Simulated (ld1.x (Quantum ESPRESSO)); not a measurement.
# Pseudopotential generation for Se: TM, PBEsol

Task: generate the file, and judge it by its errors in other configurations, its logarithmic derivatives, its ghosts and its cutoff.

The numbers are computed with ld1.x (Quantum ESPRESSO) 7.5 (PBEsol, scalar-relativistic, spin-unpolarised reference atom).

### 1 Settings

The settings as typed:

* element: selenium (Se, Z = 34)
* type: norm-conserving Troullier–Martins (Kleinman–Bylander form)
* frozen core: [Ar] 3d10
* valence charge: 6
* reference configuration: 4s2 4p4
* partial waves: 4s (bound): rc 1.40 bohr; 4d channel at 0.4 Ry: rc 1.55 bohr; 4p (bound): rc 1.95 bohr
* local potential: the p channel
* core correction: not asked for

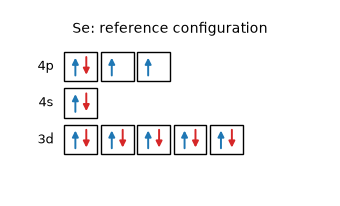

The outer shells as boxes. The arrows follow Hund's rule for the drawing; the calculation itself is spin-unpolarised.

The nodes and maxima of the atom's own shells, from an earlier all-electron run, set the scale for the radii.

All-electron outer shells of the reference configuration (PBEsol, scalar-relativistic, ld1.x):

```json
{"shell": "3p", "level (eV)": "-152.76", "outermost node (bohr)": "0.21", "outermost maximum (bohr)": "0.50"}
{"shell": "3d", "level (eV)": "-53.12", "outermost node (bohr)": "–", "outermost maximum (bohr)": "0.45"}
{"shell": "4s", "level (eV)": "-17.29", "outermost node (bohr)": "0.70", "outermost maximum (bohr)": "1.51"}
{"shell": "4p", "level (eV)": "-6.51", "outermost node (bohr)": "0.74", "outermost maximum (bohr)": "1.80"}
```

### 2 Generation

Se.in

```
 &input
   title='Se', zed=34., rel=1, dft='PBESOL', iswitch=3,
   config='[Ar] 3d10 4s2 4p4 4d-2',
   nld=3, rlderiv=2.15, eminld=-3.0, emaxld=5.0, deld=0.02
 /
 &inputp
   pseudotype=2, tm=.true., lloc=1,
   nlcc=.false.,
   file_pseudopw='Se.UPF', file_wfcaegen='ae.wfc', file_wfcncgen='nc.wfc', file_beta='beta', file_chi='chi'
 /
3
4S  1  0   2.00   0.00  1.40  1.40  0.0
4D  3  2  -2.00   0.40  1.55  1.55  0.0
4P  2  1   4.00   0.00  1.95  1.95  0.0
 &test
   configts(1)='4s2 4p4'
 /
```

Started as:

```sh
ld1.x < Se.in > Se.out
```

Output in Se.out (without the banner and most projector matrices):

```text
     Program LD1 v.7.5
     --------------------------- All-electron run ----------------------------

     Se
     scalar relativistic calculation

     atomic number is 34.00
     dft =PBESOL   lsd =0 sic =0 latt =0  beta=0.20 tr2=1.0E-14
     Exchange-correlation= PBESOL
                           (   1   4  10   8   0   0   0)
     mesh =1211 r(mesh) =  99.34906 a.u. xmin = -7.00 dx = 0.01250
     1 Ry =  13.60569312 eV, c = 137.03599908

     n l     nl                  e(Ry)          e(Ha)          e(eV)
     1 0     1S 1( 2.00)      -918.3905      -459.1953    -12495.3394
     2 0     2S 1( 2.00)      -118.0358       -59.0179     -1605.9587
     2 1     2P 1( 6.00)      -103.8487       -51.9243     -1412.9329
     3 0     3S 1( 2.00)       -15.6618        -7.8309      -213.0903
     3 1     3P 1( 6.00)       -11.2273        -5.6137      -152.7552
     3 2     3D 1(10.00)        -3.9042        -1.9521       -53.1197
     4 0     4S 1( 2.00)        -1.2709        -0.6355       -17.2916
     4 1     4P 1( 4.00)        -0.4785        -0.2392        -6.5101

     final scf error:  7.0E-15 reached in  37 iterations

     Etot =   -4856.606378 Ry,   -2428.303189 Ha,  -66077.495998 eV

     Ekin =    4955.356302 Ry,    2477.678151 Ha,   67421.057163 eV
     Encl =  -11711.959396 Ry,   -5855.979698 Ha, -159349.325415 eV
     Eh   =    2072.227662 Ry,    1036.113831 Ha,   28194.093646 eV
     Exc  =    -172.230946 Ry,     -86.115473 Ha,   -2343.321391 eV

     normalization and overlap integrals

     s(1S/1S) =  1.000000  <r> =   0.0441  <r2> =    0.0026  r(max) =   0.0287
     s(2S/2S) =  1.000000  <r> =   0.1961  <r2> =    0.0453  r(max) =   0.1651
     s(2P/2P) =  1.000000  <r> =   0.1712  <r2> =    0.0359  r(max) =   0.1318
     s(3S/3S) =  1.000000  <r> =   0.5745  <r2> =    0.3801  r(max) =   0.5021
     s(3P/3P) =  1.000000  <r> =   0.5899  <r2> =    0.4084  r(max) =   0.5021
     s(3D/3D) =  1.000000  <r> =   0.6308  <r2> =    0.4982  r(max) =   0.4544
     s(4S/4S) =  1.000000  <r> =   1.7946  <r2> =    3.7050  r(max) =   1.5085
     s(4P/4P) =  1.000000  <r> =   2.2971  <r2> =    6.2421  r(max) =   1.7970

     ------------------------ End of All-electron run ------------------------

     --------------------- Generating NC pseudopotential ---------------------

      Generating local pot.: lloc=1, matching radius rcloc =   1.9500

      Wfc   4S  rcut= 1.417  Using Troullier-Martins method

      Wfc   4D  rcut= 1.566  Using Troullier-Martins method

     ------------------- End of pseudopotential generation -------------------

     [... the all-electron block is printed once more ...]


     Computing logarithmic derivative in   2.15418
     Message from routine run_pseudo:
     Warning: convergence not achieved
     Computing logarithmic derivative in   2.15418
     Computing the partial wave expansion
     R is outside the sphere for l=    0 j= 0.00
       no projector for channel:   1
     R is outside the sphere for l=    2 j= 0.00

     ---------------------- Testing the pseudopotential ----------------------

     Se
     scalar relativistic calculation

     atomic number is 34.00   valence charge is  6.00
     dft =PBESOL   lsd =0 sic =0 latt =0  beta=0.20 tr2=1.0E-14
     mesh =1211 r(mesh) =  99.34906 xmin = -7.00 dx = 0.01250

     n l     nl             e AE (Ry)        e PS (Ry)    De AE-PS (Ry)
     1 0     4S   1( 2.00)       -1.27091       -1.27092        0.00001
     2 1     4P   1( 4.00)       -0.47848       -0.47849        0.00000

     eps = 9.4E-13  iter =201

     Etot =   -4856.606378 Ry,   -2428.303189 Ha,  -66077.495998 eV
     Etotps =   -18.641272 Ry,      -9.320636 Ha,    -253.627426 eV

     Ekin =       6.093965 Ry,       3.046982 Ha,      82.912613 eV
     Encl =     -36.314708 Ry,     -18.157354 Ha,    -494.086769 eV
     Ehrt =      15.323559 Ry,       7.661780 Ha,     208.487641 eV
     Ecxc =      -3.785601 Ry,      -1.892800 Ha,     -51.505722 eV
     Epseu=       0.041513 Ry,       0.020756 Ha,       0.564811 eV

     ---------------------- End of pseudopotential test ----------------------
```

It took 2.9 s on 1 thread of Neoverse-V2, shared host. This counts the later configuration tests of the new file too.

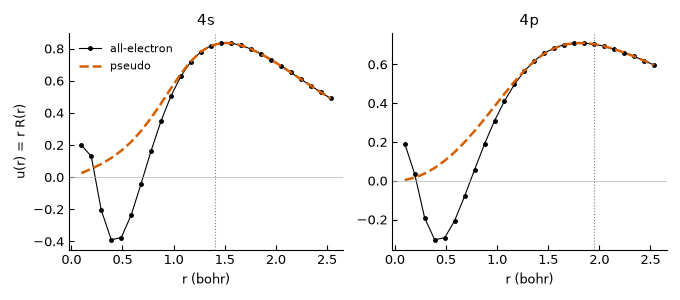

All-electron and pseudo partial waves (4s, 4p), with the matching radii dotted. The curves join 26 sampled radii, too few to resolve the innermost nodes.

### 3 Testing the new file in other configurations

Se.test.in

```
 &input
   title='Se', zed=34., rel=1, dft='PBESOL', iswitch=2,
   config='[Ar] 3d10 4s2 4p4 4d-2'
 /
 &test
   file_pseudo='Se.UPF', nconf=8,
   configts(1)='4s2 4p4',
   configts(2)='4s2 4p3',
   configts(3)='4s2 4p2',
   configts(4)='4s2 4p1',
   configts(5)='4s2 4p4.3',
   configts(6)='4s2 4p0',
   configts(7)='4s1 4p4',
   configts(8)='4s1 4p5'
 /
```

Started as:

```sh
ld1.x < Se.test.in > Se.test.out
```

Se.test.out, the pseudopotential blocks, each with the warnings that came before it:

```text
     Warning: convergence not achieved
     ---------------------- Testing the pseudopotential ----------------------

     Se
     scalar relativistic calculation

     atomic number is 34.00   valence charge is  6.00
     dft =PBESOL   lsd =0 sic =0 latt =0  beta=0.20 tr2=1.0E-14
     mesh =1211 r(mesh) =  99.34906 xmin = -7.00 dx = 0.01250

     n l     nl             e AE (Ry)        e PS (Ry)    De AE-PS (Ry)
     1 0     4S   1( 2.00)       -1.27091       -1.27092        0.00001
     2 1     4P   1( 4.00)       -0.47848       -0.47849        0.00000

     eps = 1.2E-11  iter =201

     Etot =   -4856.606378 Ry,   -2428.303189 Ha,  -66077.495998 eV
     Etotps =   -18.641272 Ry,      -9.320636 Ha,    -253.627426 eV

     Ekin =       6.093965 Ry,       3.046982 Ha,      82.912613 eV
     Encl =     -36.314708 Ry,     -18.157354 Ha,    -494.086769 eV
     Ehrt =      15.323559 Ry,       7.661780 Ha,     208.487641 eV
     Ecxc =      -3.785601 Ry,      -1.892800 Ha,     -51.505722 eV
     Epseu=       0.041513 Ry,       0.020756 Ha,       0.564811 eV

     ---------------------- End of pseudopotential test ----------------------

     Warning: convergence not achieved
     ---------------------- Testing the pseudopotential ----------------------

     Se
     scalar relativistic calculation

     atomic number is 34.00   valence charge is  6.00
     dft =PBESOL   lsd =0 sic =0 latt =0  beta=0.20 tr2=1.0E-14
     mesh =1211 r(mesh) =  99.34906 xmin = -7.00 dx = 0.01250

     n l     nl             e AE (Ry)        e PS (Ry)    De AE-PS (Ry)
     1 0     4S   1( 2.00)       -1.97535       -1.97537        0.00002
     2 1     4P   1( 3.00)       -1.13318       -1.13352        0.00034

     eps = 1.7E-12  iter =201

     Etot =   -4855.808946 Ry,   -2427.904473 Ha,  -66066.646386 eV
     Etotps =   -17.843585 Ry,      -8.921792 Ha,    -242.774340 eV
     dEtot_ae =       0.797432 Ry
     dEtot_ps =       0.797687 Ry,   Delta E=      -0.000255 Ry

     Ekin =       5.593689 Ry,       2.796845 Ha,      76.106018 eV
     Encl =     -31.721911 Ry,     -15.860956 Ha,    -431.598587 eV
     Ehrt =      11.454675 Ry,       5.727338 Ha,     155.848796 eV
     Ecxc =      -3.215451 Ry,      -1.607725 Ha,     -43.748433 eV
     Epseu=       0.045412 Ry,       0.022706 Ha,       0.617865 eV

     ---------------------- End of pseudopotential test ----------------------

     Warning: convergence not achieved
     ---------------------- Testing the pseudopotential ----------------------

     Se
     scalar relativistic calculation

     atomic number is 34.00   valence charge is  6.00
     dft =PBESOL   lsd =0 sic =0 latt =0  beta=0.20 tr2=1.0E-14
     mesh =1211 r(mesh) =  99.34906 xmin = -7.00 dx = 0.01250

     n l     nl             e AE (Ry)        e PS (Ry)    De AE-PS (Ry)
     1 0     4S   1( 2.00)       -2.76859       -2.76884        0.00025
     2 1     4P   1( 2.00)       -1.87353       -1.87489        0.00137

     eps = 9.0E-12  iter =201

     Etot =   -4854.311980 Ry,   -2427.155990 Ha,  -66046.279128 eV
     Etotps =   -16.345603 Ry,      -8.172802 Ha,    -222.393261 eV
     dEtot_ae =       2.294398 Ry
     dEtot_ps =       2.295669 Ry,   Delta E=      -0.001271 Ry

     Ekin =       4.779347 Ry,       2.389673 Ha,      65.026328 eV
     Encl =     -26.429349 Ry,     -13.214674 Ha,    -359.589609 eV
     Ehrt =       7.822967 Ry,       3.911484 Ha,     106.436889 eV
     Ecxc =      -2.569611 Ry,      -1.284805 Ha,     -34.961334 eV
     Epseu=       0.051042 Ry,       0.025521 Ha,       0.694464 eV

     ---------------------- End of pseudopotential test ----------------------

     Warning: convergence not achieved
     ---------------------- Testing the pseudopotential ----------------------

     Se
     scalar relativistic calculation

     atomic number is 34.00   valence charge is  6.00
     dft =PBESOL   lsd =0 sic =0 latt =0  beta=0.20 tr2=1.0E-14
     mesh =1211 r(mesh) =  99.34906 xmin = -7.00 dx = 0.01250

     n l     nl             e AE (Ry)        e PS (Ry)    De AE-PS (Ry)
     1 0     4S   1( 2.00)       -3.62854       -3.62894        0.00040
     2 1     4P   1( 1.00)       -2.67908       -2.68229        0.00321

     eps = 9.7E-13  iter =201

     Etot =   -4852.040763 Ry,   -2426.020381 Ha,  -66015.377641 eV
     Etotps =   -14.071794 Ry,      -7.035897 Ha,    -191.456507 eV
     dEtot_ae =       4.565615 Ry
     dEtot_ps =       4.569478 Ry,   Delta E=      -0.003863 Ry

     Ekin =       3.655661 Ry,       1.827831 Ha,      49.737808 eV
     Encl =     -20.587657 Ry,     -10.293828 Ha,    -280.109337 eV
     Ehrt =       4.689245 Ry,       2.344623 Ha,      63.800429 eV
     Ecxc =      -1.887509 Ry,      -0.943754 Ha,     -25.680864 eV
     Epseu=       0.058465 Ry,       0.029232 Ha,       0.795456 eV

     ---------------------- End of pseudopotential test ----------------------

     Warning: convergence not achieved
     ---------------------- Testing the pseudopotential ----------------------

     Se
     scalar relativistic calculation

     atomic number is 34.00   valence charge is  6.00
     dft =PBESOL   lsd =0 sic =0 latt =0  beta=0.20 tr2=1.0E-14
     mesh =1211 r(mesh) =  99.34906 xmin = -7.00 dx = 0.01250

     n l     nl             e AE (Ry)        e PS (Ry)    De AE-PS (Ry)
     1 0     4S   1( 2.00)       -1.08238       -1.08242        0.00004
     2 1     4P   1( 4.30)       -0.30363       -0.30361       -0.00001

     eps = 5.2E-13  iter =201

     Etot =   -4856.723386 Ry,   -2428.361693 Ha,  -66079.087967 eV
     Etotps =   -18.758295 Ry,      -9.379148 Ha,    -255.219607 eV
     dEtot_ae =      -0.117008 Ry
     dEtot_ps =      -0.117023 Ry,   Delta E=       0.000016 Ry

     Ekin =       6.181800 Ry,       3.090900 Ha,      84.107671 eV
     Encl =     -37.518959 Ry,     -18.759480 Ha,    -510.471448 eV
     Ehrt =      16.471911 Ry,       8.235956 Ha,     224.111773 eV
     Ecxc =      -3.933746 Ry,      -1.966873 Ha,     -53.521336 eV
     Epseu=       0.040699 Ry,       0.020349 Ha,       0.553733 eV

     ---------------------- End of pseudopotential test ----------------------

     Warning: convergence not achieved
     ---------------------- Testing the pseudopotential ----------------------

     Se
     scalar relativistic calculation

     atomic number is 34.00   valence charge is  6.00
     dft =PBESOL   lsd =0 sic =0 latt =0  beta=0.20 tr2=1.0E-14
     mesh =1211 r(mesh) =  99.34906 xmin = -7.00 dx = 0.01250

     n l     nl             e AE (Ry)        e PS (Ry)    De AE-PS (Ry)
     1 0     4S   1( 2.00)       -4.53837       -4.53687       -0.00151
     2 1     4P   1( 0.00)       -3.53334       -3.53769        0.00436

     eps = 2.9E-12  iter =201

     Etot =   -4848.938396 Ry,   -2424.469198 Ha,  -65973.167787 eV
     Etotps =   -10.964894 Ry,      -5.482447 Ha,    -149.184982 eV
     dEtot_ae =       7.667982 Ry
     dEtot_ps =       7.676378 Ry,   Delta E=      -0.008396 Ry

     Ekin =       2.225896 Ry,       1.112948 Ha,      30.284851 eV
     Encl =     -14.296707 Ry,      -7.148354 Ha,    -194.516612 eV
     Ehrt =       2.243314 Ry,       1.121657 Ha,      30.521835 eV
     Ecxc =      -1.205318 Ry,      -0.602659 Ha,     -16.399182 eV
     Epseu=       0.067922 Ry,       0.033961 Ha,       0.924125 eV

     ---------------------- End of pseudopotential test ----------------------

     Warning: convergence not achieved
     ---------------------- Testing the pseudopotential ----------------------

     Se
     scalar relativistic calculation

     atomic number is 34.00   valence charge is  6.00
     dft =PBESOL   lsd =0 sic =0 latt =0  beta=0.20 tr2=1.0E-14
     mesh =1211 r(mesh) =  99.34906 xmin = -7.00 dx = 0.01250

     n l     nl             e AE (Ry)        e PS (Ry)    De AE-PS (Ry)
     1 0     4S   1( 1.00)       -2.03801       -2.03656       -0.00146
     2 1     4P   1( 4.00)       -1.18343       -1.18308       -0.00035

     eps = 3.5E-12  iter =201

     Etot =   -4854.960559 Ry,   -2427.480279 Ha,  -66055.103489 eV
     Etotps =   -16.995858 Ry,      -8.497929 Ha,    -231.240431 eV
     dEtot_ae =       1.645819 Ry
     dEtot_ps =       1.645414 Ry,   Delta E=       0.000405 Ry

     Ekin =       6.130441 Ry,       3.065220 Ha,      83.408893 eV
     Encl =     -31.176770 Ry,     -15.588385 Ha,    -424.181567 eV
     Ehrt =      11.166821 Ry,       5.583410 Ha,     151.932333 eV
     Ecxc =      -3.139998 Ry,      -1.569999 Ha,     -42.721849 eV
     Epseu=       0.023649 Ry,       0.011824 Ha,       0.321759 eV

     ---------------------- End of pseudopotential test ----------------------

     Warning: convergence not achieved
     ---------------------- Testing the pseudopotential ----------------------

     Se
     scalar relativistic calculation

     atomic number is 34.00   valence charge is  6.00
     dft =PBESOL   lsd =0 sic =0 latt =0  beta=0.20 tr2=1.0E-14
     mesh =1211 r(mesh) =  99.34906 xmin = -7.00 dx = 0.01250

     n l     nl             e AE (Ry)        e PS (Ry)    De AE-PS (Ry)
     1 0     4S   1( 1.00)       -1.33172       -1.33093       -0.00079
     2 1     4P   1( 5.00)       -0.52374       -0.52346       -0.00028

     eps = 2.9E-11  iter =201

     Etot =   -4855.806121 Ry,   -2427.903061 Ha,  -66066.607952 eV
     Etotps =   -17.841209 Ry,      -8.920605 Ha,    -242.742021 eV
     dEtot_ae =       0.800257 Ry
     dEtot_ps =       0.800062 Ry,   Delta E=       0.000194 Ry

     Ekin =       6.607368 Ry,       3.303684 Ha,      89.897815 eV
     Encl =     -35.765388 Ry,     -17.882694 Ha,    -486.612899 eV
     Ehrt =      15.009549 Ry,       7.504775 Ha,     204.215321 eV
     Ecxc =      -3.714471 Ry,      -1.857235 Ha,     -50.537951 eV
     Epseu=       0.021733 Ry,       0.010867 Ha,       0.295693 eV

     ---------------------- End of pseudopotential test ----------------------
```

Excitation and ionisation energies from 4s2 4p4, with the error of the potential. A star marks tests that logged a warning.

| valence configuration | charge | ΔE all-electron (eV) | error AE − PS (meV) |
| --- | --- | --- | --- |
| 4s2 4p3 * | +1 | 10.850 | -3.5 |
| 4s2 4p2 * | +2 | 31.217 | -17 |
| 4s2 4p1 * | +3 | 62.118 | -53 |
| 4s2 4p4.3 * | -0.3 | -1.592 | +0.2 |
| 4s2 4p0 * | +4 | 104.328 | -114 |
| 4s1 4p4 * | +1 | 22.393 | +5.5 |
| 4s1 4p5 * | 0 | 10.888 | +2.6 |

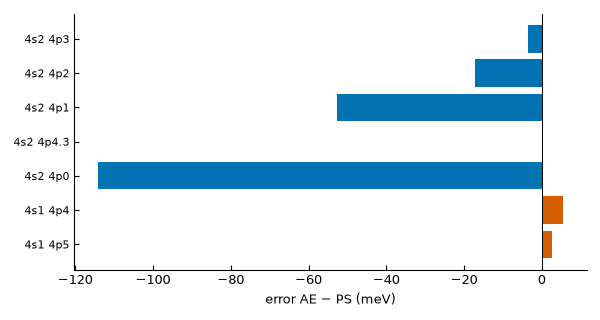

Error of the potential in each test configuration.

### 4 Scattering by logarithmic derivatives

Taken from the files of the generation run. The phase is arctan(r·u′/u) with u = r·R, unwrapped, with energies in Ry. A pole is an energy at which the radial function vanishes at the test radius. The pseudo phase is shifted by a multiple of π to meet the all-electron one at the reference energy. Levels narrower than the energy grid can be missing from the poles. The last column is the largest difference on the grid between −1 and +1 Ry.

| channel | radius (bohr) | reference (Ry) | poles AE | poles PS | window around the reference with phases within 0.05 rad (Ry) | largest difference near zero (rad) |
| --- | --- | --- | --- | --- | --- | --- |
| s | 2.15 | -1.27 | 0.25 | 0.27 | below 3.6 | 0.003 |
| p | 2.15 | -0.48 | 1.74 | 1.68 | below 4.2 | 0.003 |
| d | 2.15 | 0.40 | 4.31 | 4.45 | the whole range | 0.001 |

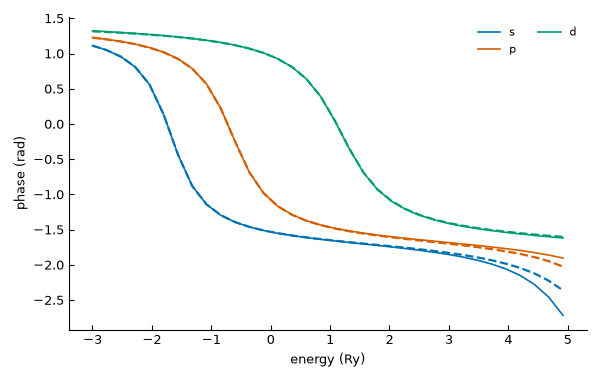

Phases by channel: all-electron solid, pseudo dashed.

### 5 Cutoff and ghost test in a Bessel basis

This step uses the generator's waves and projectors in a separate script. Basis: spherical Bessel functions vanishing at 20 bohr, q² up to the cutoff; potential fixed at the reference.

All-electron valence levels (Ry): 4s -1.2709, 4p -0.4785. The lowest levels of each channel (Ry) by cutoff; the last column sums, over occupied levels, occupation times the distance from the level at 400 Ry. A positive value at high cutoff is not a bound level.

```tsv
cutoff (Ry)	s #1	d #1	p #1	f #1	Σ f·Δε (mRy)
8	-1.0901	0.0673	-0.4701	0.1161	395.1
12	-1.2161	0.0673	-0.4711	0.1161	139.3
15	-1.2440	0.0673	-0.4739	0.1161	72.4
21	-1.2617	0.0673	-0.4773	0.1161	23.1
25	-1.2618	0.0672	-0.4782	0.1161	19.4
35	-1.2653	0.0670	-0.4783	0.1161	12.1
40	-1.2680	0.0662	-0.4783	0.1161	6.3
50	-1.2703	-2.7429	-0.4785	0.1161	1.2
55	-1.2705	-4.0588	-0.4785	0.1161	0.8
70	-1.2706	-5.9674	-0.4785	0.1161	0.6
400	-1.2709	-6.5434	-0.4785	0.1161	0.0
```

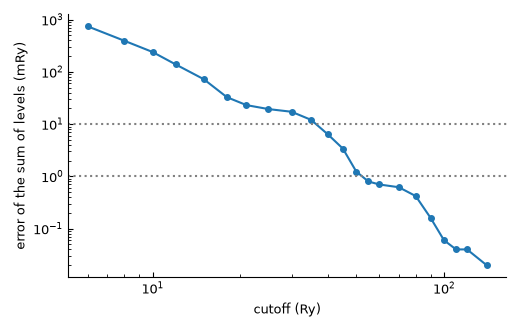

Occupation-weighted error of the valence levels against the cutoff; the dotted lines mark 10 and 1 mRy.

The sum stays within 10 mRy from 40 Ry and within 1 mRy from 55 Ry. The sum leaves out empty levels, which can need more. Ghost test: ghost state, bound below the all-electron valence or empty levels of the same l: d at -89.0 eV.

### 6 What came out

```
                                                quantity                                                  value
               cutoffs for 10 and 1 mRy, occupied levels                                        40 Ry and 55 Ry
                                            bound ghosts                                         d at -89.03 eV
                            largest test error (AE − PS)  -114 meV, for 4s2 4p0 (one of 8 tests with a warning)
largest phase difference near zero energy, channels read                                              0.003 rad
```

What this shows: A bound ghost (d) makes it unfit for use: electrons can fall into a state that the atom doesn't have. By total energies transferability is fair for so large an energy: the largest error is 114 meV on 104.3 eV, for 4s2 4p0. That test lies far up in energy; among those under 40 eV, nearer to bonding, the largest error is 17 meV. By its cutoff, 40 Ry for the looser tolerance, it is of middling hardness. The slowest occupied level is 4s: taken alone it needs 50 Ry to come within 1 mRy, against 25 Ry for 4p. Near zero energy the phases of the channels with partial waves agree within 0.003 rad. All of this concerns the isolated atom, not yet a solid.
